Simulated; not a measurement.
# AlClH2O···HF: what the fields show

The calculation's input:

```
crystal:
  periodic: [false, false, false]
  atoms:
    - { symbol: Al, position_ang: [0.0, 0.0, 0.0] }
    - { symbol: F, position_ang: [0.0, 0.0, 2.04] }
    - { symbol: Cl, position_ang: [1.9312, 0.0, -1.115] }
    - { symbol: H, position_ang: [-1.351, 0.0, -0.78] }
    - { symbol: O, position_ang: [0.4375, -1.9248, 0.6559] }
    - { symbol: H, position_ang: [-0.1954, -2.5811, 0.2213] }
    - { symbol: H, position_ang: [0.2647, -1.1647, 1.752] }
basis:
  gaussian: { orbitals: cc-pVDZ }
hamiltonian:
  xc: pbe
  dispersion: d4
relax:
  f_tol: 0.15
  max_steps: 25
  restrain:
    - { distance: [0, 4], at: 1.78, k: 30.0 }
    - { distance: [6, 1], at: 0.92, k: 30.0 }
    - { distance: [0, 1], at: 2.89, k: 30.0 }
    - { distance: [6, 4], at: 2.21, k: 30.0 }
output:
  orbitals: {}
```

Run with:

```sh
dft run input.yaml --threads 1 --pin off --max-ram 2048MiB --backend cpu --events-out ev --progress --plain --runs-dir out
```

The fields are those of the run's last geometry, not of the input's.

Not at a stationary point (largest force 0.6 eV/Å).

Theory: RKS PBE-D4/cc-pVDZ.

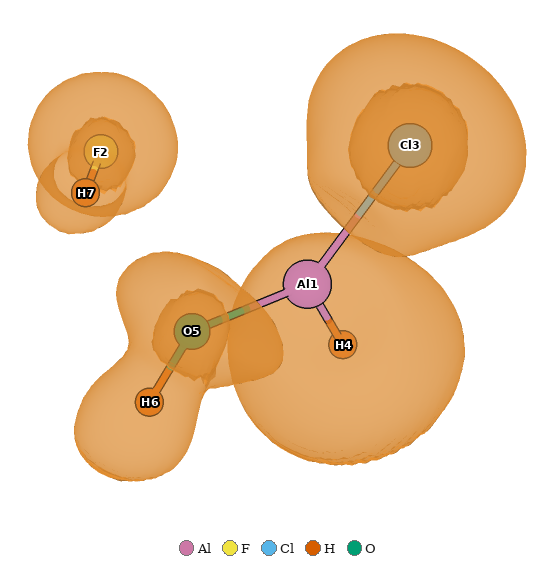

Figure 1. Isosurface of the ELF at 0.75 (orange), seen across its widest extent. Only the valence region is drawn (cores and ρ < 0.01 e/Å³ removed).

Describe the localisation domains.

Answer. The surface consists of one region around a hydrogen nucleus, one region on Cl in which the atom's valence shell and bonds are merged, one joined region spread over several atoms (F, H), in which their bonds and any lone pairs are merged and one joined region spread over several atoms (H, O), in which their bonds and any lone pairs are merged. Profiles from the grid: Al1···F2 (2.88 Å): the ELF is about 0.05 at the midpoint. Al–O (1.77 Å): the ELF peaks at about 0.85 in the valence shell of O, 0.6 Å from its nucleus, and is about 0.40 at the midpoint.

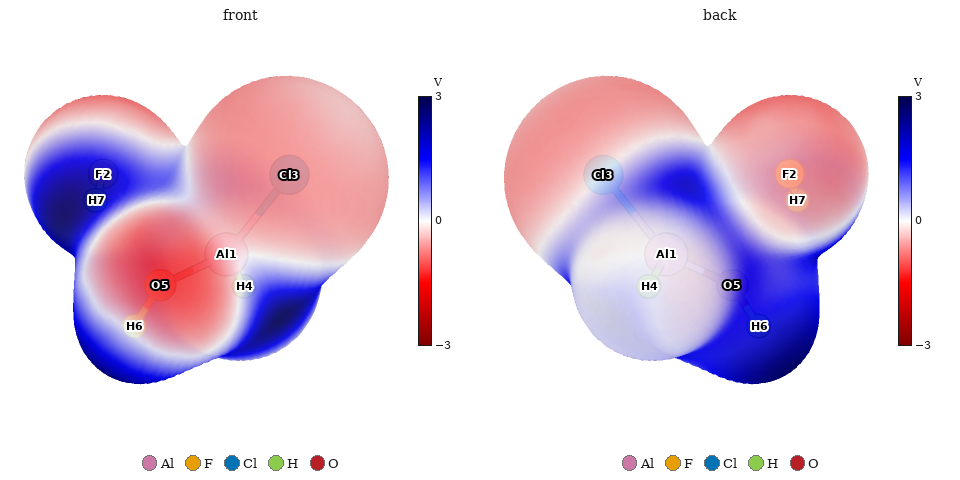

Figure 2. The molecular electrostatic potential painted on the density surface at 0.002 e/bohr³, seen from the front and from behind; the colour scale runs from red (negative) to blue (positive).

Which sites attract a positive test charge, and which a negative one?

Answer. A positive charge is drawn to the negative regions and a negative charge to the positive ones. The most negative region (about −1.1 V, or −25 kcal/mol for a unit charge) lies over O5, the most positive (about +2.8 V, or +65 kcal/mol for a unit charge) over Al1, H6 and H7. O5 is a likely acceptor of a hydrogen bond.

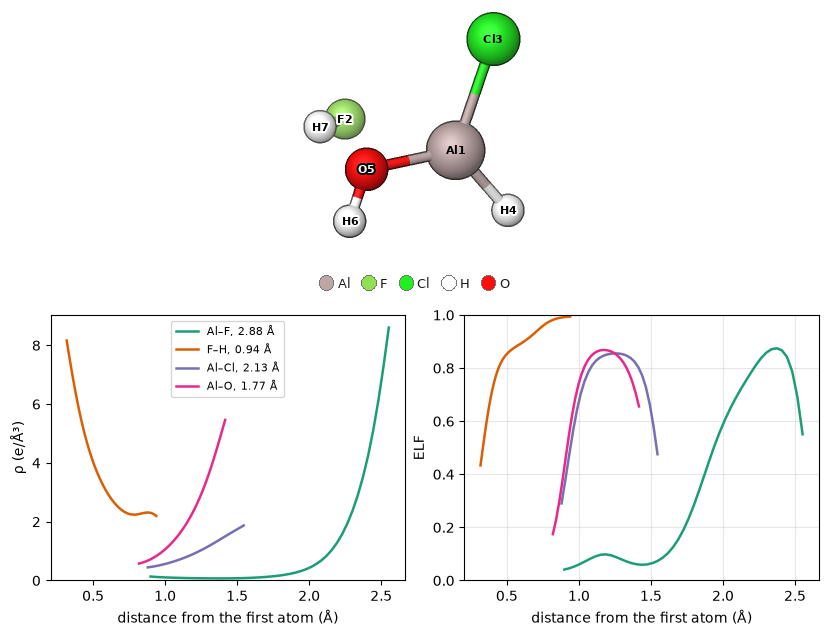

Figure 3. Total electron density and ELF along straight lines between neighbouring atoms. The curves leave out the atomic cores. The structure is drawn too.

Compare the contacts.

Answer. Al1···F2 (2.88 Å): the density falls to about 0.07 e/Å³ on the way; the ELF is about 0.05 at the midpoint.
F–H (0.94 Å): the density is about 4.5 e/Å³ at the midpoint; the ELF climbs to about 1 towards the hydrogen, as it does in any bond to H; an ordinary covalent bond to hydrogen.
Al–Cl (2.13 Å): ρ is about 0.66 e/Å³ halfway; the ELF peaks at about 0.85 in the valence shell of Cl, 0.9 Å from its nucleus, and is about 0.80 at the midpoint.
Al–O (1.77 Å): ρ at the midpoint is about 0.69 e/Å³; the ELF peaks at about 0.85 in the valence shell of O, 0.6 Å from its nucleus, and is about 0.40 at the midpoint.

Time and hardware: the PBE-D4/cc-pVDZ relaxation behind this (7 atoms in its input) took 18 s of wall time on one thread of AMD EPYC 7R43 (Zen 3), with a peak memory of 0.15 GiB. The host was shared, so the time is rough. The program was a development build.
